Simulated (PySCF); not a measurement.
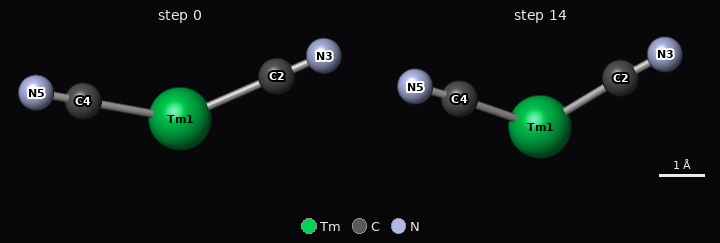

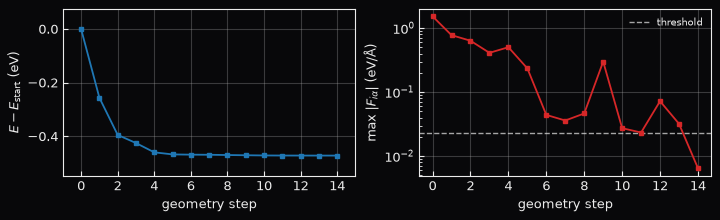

First and last geometry of a relaxation of TmC$_{2}$N$_{2}$ (charge +1), with the history of the run. The picture is a ball-and-stick view, seen from a free direction.

Computed with PySCF 2.14.0, RKS PBE0, Tm lcecp-1-SVP with ECP58, C def2-SVP, N def2-SVP; non-relativistic Hamiltonian with scalar-relativistic core potentials; density fitting.

The input:
```
mol = gto.M(atom='''
Tm     0.00000     0.00000    -0.29168
C      2.19380    -0.00000     0.69012
N      3.26180    -0.00000     1.16802
C     -2.19380     0.00000     0.69012
N     -3.26180     0.00000     1.16802''',
    basis={'Tm': 'lcecp-1-SVP', 'C': 'def2-SVP', 'N': 'def2-SVP'},
    ecp={'Tm': 'lcecp-1-SVP'},
    charge=1, spin=0)
mf = dft.RKS(mol, xc='PBE0')
mf.grids.atom_grid = (50, 194)  # f atoms: at least (60, 302), unpruned
mf = mf.density_fit()  # Tm AutoAux, C def2-universal-JKFIT, N def2-universal-JKFIT
mf.conv_tol = 1e-08; mf.max_cycle = 55
mf.kernel(dm0)
# quasi-Newton relaxation in Cartesian coordinates to a largest gradient under 0.00045 Eh/bohr, steps kept in the point group
```

Command:
```bash
OMP_NUM_THREADS=2 python run.py
```

### What do the curves and the structures tell?

It converged. The largest moves after the best rigid fit, 0.45 Å, are those of N3 and N5. By element the largest moves are N 0.45 Å, C 0.37 Å, Tm 0.26 Å. Among the contacts that change: Tm1–C2 2.403 → 2.215 Å. Bond angles that change, for instance: C2–Tm1–C4 131.8° → 111.1°, Tm1–C2–N3 180.0° → 176.2°. Over 14 geometry steps the energy falls by 0.472 eV. Largest force component: 1.5 eV/Å at the start, 0.0065 eV/Å at the end. The run took 32 s on 2 threads of Arm Neoverse V2, on a shared host, peak memory 0.71 GiB.

```
step  E − E(0), eV  largest force component, eV/Å
   0        0.0000                         1.5270
   1       -0.2562                         0.7760
   2       -0.3948                         0.6348
   3       -0.4251                         0.4108
   4       -0.4597                         0.5026
   5       -0.4674                         0.2346
   6       -0.4684                         0.0440
   7       -0.4688                         0.0359
   8       -0.4698                         0.0463
   9       -0.4706                         0.2994
  10       -0.4713                         0.0273
  11       -0.4716                         0.0233
  12       -0.4717                         0.0720
  13       -0.4718                         0.0319
  14       -0.4718                         0.0065
```
